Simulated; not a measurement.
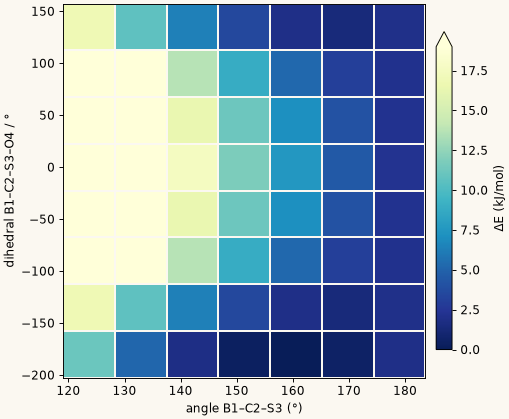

Energy landscape of CBOS, SMILES B#CS[O], spin multiplicity 2. 
- First axis: angle B1–C2–S3. Second axis: dihedral B1–C2–S3–O4.
- Nothing is relaxed (all other coordinates rigid).
- The grid has 7 × 8 points; 35 points were computed and 21 follow by symmetry.
- Points are written as (first, second).
- Energies: kJ/mol, counted from the lowest grid point.
- Theory: UKS r2SCAN-D4/def2-TZVP.

Drawn: one coloured cell a grid point, one colour for all values above the top of the scale. 

**Where are the wells?**

The lowest grid point is at (160.6°, −180°). No other kind of well shows on this grid. The highest grid point, (123.7°, 0°), lies 35.9 kJ/mol above the lowest.

The input of one point:

```yaml
crystal:
  periodic: [false, false, false]
  atoms:
    - { symbol: B, position_ang: [-0.383531, 0.129648, 1.994865] }
    - { symbol: C, position_ang: [-0.114615, 0.039201, 0.660168] }
    - { symbol: S, position_ang: [-0.313383, 0.087714, -0.911778] }
    - { symbol: O, position_ang: [0.85437, -0.269386, -1.732968] }
magnetization:
  spin_polarized: true
  initial_magnetization: 1
basis:
  gaussian: { orbitals: def2-TZVP }
hamiltonian:
  xc: r2scan
  dispersion: d4
output:
  forces: true
```

The whole map (35 points run) took 9.6 min on 1 thread of Arm Neoverse V1, on a shared host.
